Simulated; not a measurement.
# Geometry relaxation, with input and output: CmCoSi (part 3 of 3)

Continued. System: CmCoSi (P-6m2, 3 atoms in the cell). Method: DFT PBEsol, scalar-relativistic, plane waves, PAW, spin-polarised; cutoff 420 eV, 6×6×4 k-mesh, Gaussian smearing of 0.05 eV, collinear spins. The structure was built on a prototype by a generator; it need not be a known phase. It belongs to a series of runs on one base structure; here: volume 18.731 Å³/atom.

Geometry of the input (Å; fractional positions):
```
3.9342  -0.0000  0.0000
-1.9671  3.4071  0.0000
0.0000  0.0000  4.1922
Cm 0.0000  0.0000  0.0000
Co 0.6667  0.3333  0.5000
Si 0.3333  0.6667  0.5000
```

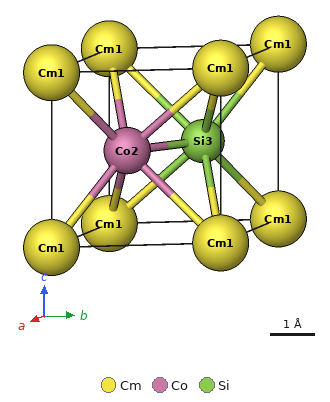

Fig. 1: The geometry at step 3 of the log (ball-and-stick view of the cell of the calculation, seen slightly off an axis; atoms are numbered from 1 in the order of the input).

**Log, continued**
```
SCF iter   1: F=—  HF=-21709.801595 eV  |F-HF|=—  |Δ(HF+E_count)|=         —  Δρ=2.32e-3 (↑2.26e-3 ↓2.32e-3)  dr2=1.95e-3  dr2_m=2.14e-3  M=6.725 μB ∫|m|=7.082 μB  β_m=0.65  ethr=4.82e-6  ⟨swp⟩=2.0  Hψ=6834  notcnv=0
preconditioner: auto → Resta (q_TF=auto, 2.567 Å⁻¹)  ε∞=10.6  [insulator: Δε(μ)=0.072 eV  Ē_g=8.604 eV  σ=0.050 eV  W_gap=0.56  n_scr=20 (ndim 8)  ℏωp=26.7 eV  f_vac=0.000  D(μ)=3.63/eV (n_scr^D=28)  ε∞_Penn≈10.6]
spin=Collinear: Resta preconditioning applied to the charge; magnetization (m = ρ↑ − ρ↓) channel mixes plain (no charge-response kernel on spin).
SCF iter   2: F=—  HF=-21709.801934 eV  |F-HF|=—  |Δ(HF+E_count)|=   3.39e-4  Δρ=1.49e-3 (↑8.19e-4 ↓1.49e-3)  dr2=6.79e-4  dr2_m=4.27e-4  M=6.719 μB ∫|m|=7.084 μB  β_m=0.55  ethr=4.82e-6  ⟨swp⟩=2.0  Hψ=2216  notcnv=0
SCF iter   3: F=—  HF=-21709.802392 eV  |F-HF|=—  |Δ(HF+E_count)|=   4.58e-4  Δρ=6.34e-4 (↑6.34e-4 ↓5.30e-4)  dr2=1.05e-4  dr2_m=1.42e-4  M=6.717 μB ∫|m|=7.085 μB  β_m=0.61  ethr=1.74e-6  ⟨swp⟩=2.0  Hψ=2146  notcnv=0
SCF iter   4: F=—  HF=-21709.802484 eV  |F-HF|=—  |Δ(HF+E_count)|=   9.19e-5  Δρ=3.56e-4 (↑1.28e-4 ↓3.56e-4)  dr2=1.22e-4  dr2_m=8.02e-6  M=6.714 μB ∫|m|=7.087 μB  β_m=0.80  ethr=2.68e-7  ⟨swp⟩=2.0  Hψ=1902  notcnv=0
SCF iter   5: F=—  HF=-21709.802592 eV  |F-HF|=—  |Δ(HF+E_count)|=   1.09e-4  Δρ=1.36e-4 (↑7.01e-5 ↓1.36e-4)  dr2=3.07e-5  dr2_m=8.67e-7  M=6.713 μB ∫|m|=7.088 μB  β_m=0.90  ethr=2.68e-7  ⟨swp⟩=2.0  Hψ=1652  notcnv=0
SCF iter   6: F=—  HF=-21709.802608 eV  |F-HF|=—  |Δ(HF+E_count)|=   1.55e-5  Δρ=6.17e-5 (↑6.17e-5 ↓2.12e-5)  dr2=1.75e-6  dr2_m=3.60e-7  M=6.713 μB ∫|m|=7.088 μB  β_m=0.88  ethr=7.86e-8  ⟨swp⟩=2.5  Hψ=1982  notcnv=0
SCF iter   7: F=—  HF=-21709.802607 eV  |F-HF|=—  |Δ(HF+E_count)|=   4.79e-7  Δρ=2.77e-5 (↑2.77e-5 ↓2.21e-5)  dr2=6.77e-7  dr2_m=1.93e-8  M=6.713 μB ∫|m|=7.088 μB  β_m=0.93  ethr=4.48e-9  ⟨swp⟩=2.0  Hψ=1820  notcnv=0
SCF iter   8: F=—  HF=-21709.802608 eV  |F-HF|=—  |Δ(HF+E_count)|=   1.95e-7  Δρ=5.07e-6 (↑3.28e-6 ↓5.07e-6)  dr2=3.09e-8  dr2_m=3.84e-9  M=6.713 μB ∫|m|=7.088 μB  β_m=0.96  ethr=1.73e-9  ⟨swp⟩=2.0  Hψ=1842  notcnv=0
SCF iter   9: F=—  HF=-21709.802608 eV  |F-HF|=—  |Δ(HF+E_count)|=   3.64e-8  Δρ=2.04e-6 (↑2.04e-6 ↓1.98e-6)  dr2=4.54e-9  dr2_m=5.47e-10  M=6.713 μB ∫|m|=7.088 μB  β_m=0.98  ethr=7.92e-11  ⟨swp⟩=2.0  Hψ=1844  notcnv=0
SCF iter  10: F=—  HF=-21709.802608 eV  |F-HF|=—  |Δ(HF+E_count)|=   1.88e-9  Δρ=4.88e-7 (↑4.88e-7 ↓4.23e-7)  dr2=3.55e-10  dr2_m=4.98e-12  M=6.713 μB ∫|m|=7.088 μB  β_m=0.99  ethr=1.17e-11  ⟨swp⟩=2.0  Hψ=2003  notcnv=0
SCF iter  11: F=—  HF=-21709.802608 eV  |F-HF|=—  |Δ(HF+E_count)|=  6.22e-10  Δρ=3.29e-7 (↑1.22e-7 ↓3.29e-7)  dr2=8.69e-11  dr2_m=6.05e-12  M=6.713 μB ∫|m|=7.088 μB  β_m=0.99  ethr=1.00e-12  ⟨swp⟩=2.0  Hψ=1820  notcnv=0
SCF iter  12: F=-21709.802608 eV  HF=-21709.802608 eV  |F-HF|=1.53e-10  |Δ(HF+E_count)|=  8.37e-11  Δρ=3.10e-7 (↑3.10e-7 ↓2.45e-7)  dr2=1.60e-10  dr2_m=6.86e-13  M=6.713 μB ∫|m|=7.088 μB  ethr=1.00e-12  ⟨swp⟩=2.0  Hψ=3528  notcnv=0
the starting moments were not kept: 1 of 2 ended reversed and 1 kept their direction, counting a site from 0.1 μB. The largest reversed, site 1 (counted from 0, in the order of the report's site_moments_mub), started with +0.05 μB and closes at -1.0e-1 μB in its sphere.
SCF 5 converged in 12 iterations: F = -21709.802608 eV  dr2 = 1.60e-10
relax step   5: F+E_penalty+E_count = -21709.80260755 eV  Δ(F+E_penalty+E_count) = -6.606e-4 eV  max|allowed force component| = 4.626e-17 eV/Å  Δτ_max = 0.0000 Å  P = -6.269 GPa  Ω = 56.194 Å³  energy of the carried Pulay correction = +3.657e-5 eV  fix = [volume]  reactions: volume -6.269 GPa  (12 SCF iters, accepted)
Initial wavefunctions: pseudopotential atomic-orbital guess (no wavefunctions were taken with the density)
iter 1 solved again at ethr=8.17e-8 eV; its pass at ethr=3.10e-3 eV (dr2=3.19e-5 eV) is discarded
SCF iter   1: F=—  HF=-21709.802686 eV  |F-HF|=—  |Δ(HF+E_count)|=         —  Δρ=1.53e-4 (↑1.52e-4 ↓1.53e-4)  dr2=1.83e-6  dr2_m=3.81e-7  M=6.713 μB ∫|m|=7.088 μB  β_m=0.65  ethr=8.17e-8  ⟨swp⟩=3.2  Hψ=7955  notcnv=0
preconditioner: auto → Resta (q_TF=auto, 2.567 Å⁻¹)  ε∞=10.6  [insulator: Δε(μ)=0.068 eV  Ē_g=8.604 eV  σ=0.050 eV  W_gap=0.54  n_scr=20 (ndim 8)  ℏωp=26.7 eV  f_vac=0.000  D(μ)=3.47/eV (n_scr^D=28)  ε∞_Penn≈10.6]
spin=Collinear: Resta preconditioning applied to the charge; magnetization (m = ρ↑ − ρ↓) channel mixes plain (no charge-response kernel on spin).
SCF iter   2: F=—  HF=-21709.802709 eV  |F-HF|=—  |Δ(HF+E_count)|=   2.27e-5  Δρ=5.48e-5 (↑5.48e-5 ↓5.48e-5)  dr2=2.34e-7  dr2_m=6.63e-8  M=6.713 μB ∫|m|=7.088 μB  β_m=0.65  ethr=4.69e-9  ⟨swp⟩=1.7  Hψ=1274  notcnv=0
SCF iter   3: F=—  HF=-21709.802712 eV  |F-HF|=—  |Δ(HF+E_count)|=   3.12e-6  Δρ=4.28e-6 (↑3.86e-6 ↓4.28e-6)  dr2=1.37e-8  dr2_m=1.04e-9  M=6.713 μB ∫|m|=7.088 μB  β_m=0.79  ethr=5.99e-10  ⟨swp⟩=2.4  Hψ=1779  notcnv=0
SCF iter   4: F=—  HF=-21709.802712 eV  |F-HF|=—  |Δ(HF+E_count)|=   3.41e-7  Δρ=1.89e-6 (↑1.89e-6 ↓1.69e-6)  dr2=4.37e-9  dr2_m=5.07e-10  M=6.713 μB ∫|m|=7.088 μB  β_m=0.89  ethr=3.53e-11  ⟨swp⟩=2.0  Hψ=1991  notcnv=0
SCF iter   5: F=—  HF=-21709.802712 eV  |F-HF|=—  |Δ(HF+E_count)|=   1.45e-8  Δρ=3.05e-6 (↑3.05e-6 ↓1.92e-6)  dr2=1.21e-8  dr2_m=1.90e-10  M=6.713 μB ∫|m|=7.088 μB  β_m=0.95  ethr=1.12e-11  ⟨swp⟩=2.0  Hψ=1947  notcnv=0
SCF iter   6: F=—  HF=-21709.802712 eV  |F-HF|=—  |Δ(HF+E_count)|=   8.81e-9  Δρ=1.83e-6 (↑1.42e-6 ↓1.83e-6)  dr2=2.15e-9  dr2_m=1.10e-10  M=6.713 μB ∫|m|=7.088 μB  β_m=0.83  ethr=1.12e-11  ⟨swp⟩=2.3  Hψ=2028  notcnv=0
SCF iter   7: F=—  HF=-21709.802712 eV  |F-HF|=—  |Δ(HF+E_count)|=   1.22e-9  Δρ=4.03e-7 (↑4.03e-7 ↓2.70e-7)  dr2=2.10e-10  dr2_m=3.64e-11  M=6.713 μB ∫|m|=7.088 μB  β_m=0.92  ethr=5.51e-12  ⟨swp⟩=2.0  Hψ=1990  notcnv=0
SCF iter   8: F=-21709.802712 eV  HF=-21709.802712 eV  |F-HF|=8.08e-10  |Δ(HF+E_count)|=  4.11e-10  Δρ=7.29e-7 (↑7.29e-7 ↓5.73e-7)  dr2=9.19e-10  dr2_m=3.38e-12  M=6.713 μB ∫|m|=7.088 μB  ethr=1.00e-12  ⟨swp⟩=1.9  Hψ=3212  notcnv=0
the starting moments were not kept: 1 of 2 ended reversed and 1 kept their direction, counting a site from 0.1 μB. The largest reversed, site 1 (counted from 0, in the order of the report's site_moments_mub), started with +0.05 μB and closes at -1.0e-1 μB in its sphere.
SCF 6 converged in 8 iterations: F = -21709.802712 eV  dr2 = 9.19e-10
relax step   6: F+E_penalty+E_count = -21709.80271219 eV  Δ(F+E_penalty+E_count) = -1.046e-4 eV  max|allowed force component| = 9.869e-17 eV/Å  Δτ_max = 0.0000 Å  P = -6.263 GPa  Ω = 56.194 Å³  fix = [volume]  reactions: volume -6.263 GPa  stress off target by 2.19e-3 GPa on what of the cell is left free  SCF on the basis re-selected at this cell (its energy is not comparable with the rows above)  (8 SCF iters)
basis re-selected at this cell: Δ(F+E_penalty+E_count) = -1.046e-4 eV, ΔP = +0.006 GPa vs the last step (what re-selecting the basis moved, of the pressure what is left beyond the Pulay correction that the steps carried, after the strain that the cell walked since its last selection, with what the two solves' SCF thresholds leave and, on support functions, any second-order correction that the steps lacked; it is no measure of the basis error at this ecutwfc). This SCF's stress stands 2.19e-3 GPa from its target on what of the cell is left free (relax.cell.stress_tol is 4.00e-1 GPa) and its largest allowed force component is 9.87e-17 eV/Å (relax.f_tol is 4.00e-2 eV/Å): within both
SCF converged after 8 iterations
Magnetization: 6.7129 μB (22.8564 up, 16.1436 down)
Absolute magnetization: 7.0895 μB (∫|ρ↑−ρ↓|, with the PAW one-centre terms)
Spin contamination: 0.2520 ħ² per cell (⟨S²⟩ above its minimum at these occupations)
Per-site moments (μB) at R_I (Å): [(6.632518936507511, 1.2683984975754725), (-0.10241498390282877, 0.951006181523894), (-0.04625533929236688, 0.951006181523894)]
Free energy (F): -21709.802712 eV
Harris-Foulkes:  -21709.802712 eV  (|F-HF|=8.08e-10)
Internal energy: -21709.798373 eV  (E = F + TS)
E sigma→0 (E₀):  -21709.800543 eV
Entropy (-TS):   -0.004339 eV (-1.446 meV/atom)
Fermi energy:    14.069884 eV
--- Per-component energies (eV) ---
  E_band       = -264.648390
  E_kinetic    = 856.323342
  E_local      = -5581.404416  (includes V_loc(G=0)·N_el)
  E_nonlocal   = 1266.579016
  E_hartree    = 2306.170946
  E_xc         = -388.392523
  E_vxc        = -444.587109  (∫ρ·V_xc dr)
  E_paw        = -15690.139005  (= ΣΔE_a)
  E_vpaw       = -973.898751  (= ΣTr[D̂ρ^β])
  E_aug_tail   = 0.000081  (compensation charges beyond the density's cutoff)
  E_ewald      = -4479.407432
  E_core_change = 0.471619  (= ΣΔE_core)
  E_smearing   = -0.004339  (= −TS)
  E_closure    = -0.000000  (closes the sum)
  Σ components = -21709.802712   (vs F -21709.802712, Δ=0.00e0)
--- Forces (eV/Å), atoms counted from 1 ---
  atom   1  Cm     0.00000000     0.00000000     0.00000000
  atom   2  Co     0.00000000    -0.00000000     0.00000000
  atom   3  Si     0.00000000    -0.00000000     0.00000000
  max |Σ_I F_I| component: 1.48e-16 eV/Å
--- Stress (GPa, compression-positive) ---
       -6.264577      -0.000000       0.000000
       -0.000000      -6.264577       0.000000
        0.000000       0.000000      -6.261297
  P = ⅓ Tr σ = -6.2635 GPa (-62.635 kbar)
--- Band table (eV; the first three rows and the last of 42) ---
  k-point 0 ↑: bands = ["-80.0137", "-43.5142", "-43.5142", "-43.3515", "-37.3010", "-7.1806", "-7.1497", "-7.1497", "4.3840", "10.9357", "10.9357", "11.0876", "11.3602", "11.3602", "11.4138", "11.5890", "11.6980", "11.9533", "11.9533", "13.1784", "13.1784", "14.6461", "14.6461", "14.6772", "14.9440", "17.9185", "17.9882", "17.9882"]
  k-point 1 ↑: bands = ["-80.0137", "-43.5142", "-43.5142", "-43.3518", "-37.2993", "-7.3078", "-7.1400", "-7.1400", "5.0947", "10.4138", "10.8933", "10.8933", "11.2696", "11.4637", "11.4665", "11.4665", "11.6986", "11.8338", "11.8338", "12.9617", "12.9617", "13.6830", "15.1147", "15.1147", "16.2237", "17.0737", "17.0737", "18.7284"]
  k-point 2 ↑: bands = ["-80.0136", "-43.5142", "-43.5142", "-43.3520", "-37.2976", "-7.4295", "-7.1302", "-7.1302", "6.1653", "8.9685", "10.8489", "10.8489", "11.3614", "11.4093", "11.6649", "11.6649", "11.6992", "11.7396", "11.7396", "12.5494", "12.5494", "13.5144", "16.3592", "16.3592", "16.5250", "16.5250", "17.4260", "17.4260"]
  k-point 20 ↓: bands = ["-80.1267", "-43.6053", "-43.6051", "-43.5049", "-33.6784", "-4.8078", "-4.7982", "-4.7735", "6.6571", "9.7873", "11.6277", "12.2571", "12.5252", "12.7630", "13.1170", "13.1896", "13.8813", "14.8183", "15.1586", "15.2556", "15.2995", "15.4154", "15.4245", "15.4312", "15.4472", "18.6579", "20.7150", "20.8356"]
--- Relaxed structure (5 steps of the walk, 4 accepted, 1 SCFs on fresh bases) ---
  F+E_penalty+E_count = -21709.80271219 eV   max|allowed force component| = 9.869e-17 eV/Å   (the final SCF, on the basis selected at the relaxed cell)
  cell:  # Å, volume = 56.1944 Å³
    - [3.9931903629368604, -1.0935001701836606e-10, 0.0]
    - [-1.99659518137373, 3.4582042965051984, 0.0]
    - [0.0, 0.0, 4.069326116216162]
  atoms:
    - { symbol: Cm, position: [-4.959817027880838e-34, -1.0300382535589646e-33, 0.0] }
    - { symbol: Co, position: [0.6666666666666666, 0.3333333333333333, 0.5] }
    - { symbol: Si, position: [0.33333333333333326, 0.6666666666666666, 0.5] }
--- Löwdin populations: 3 sites ---
  site symbol       q [e]    m [muB]
     0     Cm     18.0211     6.9543
     1     Co     16.5927    -0.1161
     2     Si      4.1806    -0.1334
  spilling = 0.005274 (of n_electrons = 39.000000)
```

**File populations.tsv**
```
# site	symbol	l	j	q_up	q_dn
# orbitals = lowdin
# n_electrons = 39.000000
# spilling = 0.005274
# projection_atom_Cm: [Xe 4f14 5d10] 5f7 6s2 6p6 6d1 7s2
0	Cm	0_6S	-	0.978454	0.981607
0	Cm	0_7S	-	0.299062	0.265152
0	Cm	1_6P	-	2.984854	2.977000
0	Cm	2_6D	-	1.295463	1.041947
0	Cm	3_5F	-	6.929848	0.267681
1	Co	0_3S	-	0.985696	0.985284
1	Co	0_4S	-	0.298943	0.308340
1	Co	1_3P	-	2.994868	2.994560
1	Co	2_3D	-	3.958764	4.066227
2	Si	0_3S	-	0.626750	0.642038
2	Si	1_3P	-	1.396839	1.514938
```

**Trajectory as extended XYZ (Å, eV, eV/Å), 6 frames, from step=1 to step=6**
```
3
Lattice="3.9342 0.0000 0.0000 -1.9671 3.4071 0.0000 0.0000 0.0000 4.1922" Properties=species:S:1:pos:R:3:forces:R:3 step=1 energy=-21709.79153 pressure_GPa=-5.15
Cm    0.0000    0.0000    0.0000    0.0000   0.0000   0.0000
Co    1.9671    1.1357    2.0961    0.0000   0.0000   0.0000
Si    0.0000    2.2714    2.0961    0.0000   0.0000   0.0000
3
Lattice="3.9474 0.0000 0.0000 -1.9737 3.4186 0.0000 0.0000 0.0000 4.1642" Properties=species:S:1:pos:R:3:forces:R:3 step=2 energy=-21709.79466 pressure_GPa=-5.40
Cm    0.0000    0.0000    0.0000    0.0000   0.0000   0.0000
Co    1.9737    1.1395    2.0821    0.0000   0.0000   0.0000
Si    0.0000    2.2791    2.0821    0.0000   0.0000   0.0000
3
Lattice="3.9812 0.0000 0.0000 -1.9906 3.4478 0.0000 0.0000 0.0000 4.0938" Properties=species:S:1:pos:R:3:forces:R:3 step=3 energy=-21709.80195 pressure_GPa=-6.08
Cm    0.0000    0.0000    0.0000    0.0000   0.0000   0.0000
Co    1.9906    1.1493    2.0469    0.0000   0.0000   0.0000
Si    0.0000    2.2986    2.0469    0.0000   0.0000   0.0000
3
Lattice="4.0286 0.0000 0.0000 -2.0143 3.4889 0.0000 0.0000 0.0000 3.9981" Properties=species:S:1:pos:R:3:forces:R:3 step=4 energy=-21709.79622 pressure_GPa=-6.82 accepted=F
Cm    0.0000    0.0000    0.0000    0.0000   0.0000   0.0000
Co    2.0143    1.1630    1.9990    0.0000   0.0000   0.0000
Si    0.0000    2.3259    1.9990    0.0000   0.0000   0.0000
3
Lattice="3.9932 0.0000 0.0000 -1.9966 3.4582 0.0000 0.0000 0.0000 4.0693" Properties=species:S:1:pos:R:3:forces:R:3 step=5 energy=-21709.80261 pressure_GPa=-6.27
Cm    0.0000    0.0000    0.0000    0.0000   0.0000   0.0000
Co    1.9966    1.1527    2.0347    0.0000   0.0000   0.0000
Si    0.0000    2.3055    2.0347    0.0000   0.0000   0.0000
3
Lattice="3.9932 0.0000 0.0000 -1.9966 3.4582 0.0000 0.0000 0.0000 4.0693" Properties=species:S:1:pos:R:3:forces:R:3 step=6 energy=-21709.80271 pressure_GPa=-6.26
Cm    0.0000    0.0000    0.0000    0.0000   0.0000   0.0000
Co    1.9966    1.1527    2.0347    0.0000   0.0000   0.0000
Si    0.0000    2.3055    2.0347    0.0000   0.0000   0.0000
```

**Results in brief**

| quantity | value |
| --- | --- |
| outcome | converged |
| space group (tolerance 0.01 Å) | P-6m2 (187) |
| electrons treated | 39 |
| free energy | −21709.8027 eV |
| Fermi energy | 14.070 eV |
| gap on the k-point mesh | none (metallic) |
| net moment of the cell | 6.71 μB |
| integrated absolute moment | 7.09 μB |
| pressure | −6.26 GPa |
| final volume | 56.19 Å³ |
| largest force (length of the vector) at the end | under 0.001 eV/Å |
| final cell | a = 3.993 Å, b = 3.993 Å, c = 4.069 Å, α = 90.00°, β = 90.00°, γ = 120.00° |
| hardware | 4 threads of an Arm (aarch64) CPU, shared host |
| wall time | 31 s (CPU time 1.9 min) |
| peak memory | 0.44 GiB |

**Notes**

The electronic state found may not be the lowest one. The program warns: starting moments were lost or changed. Spin–orbit coupling is left out, which matters for Cm. The cell is under a tension of 6.3 GPa at this level, so it is not at its volume of zero pressure.
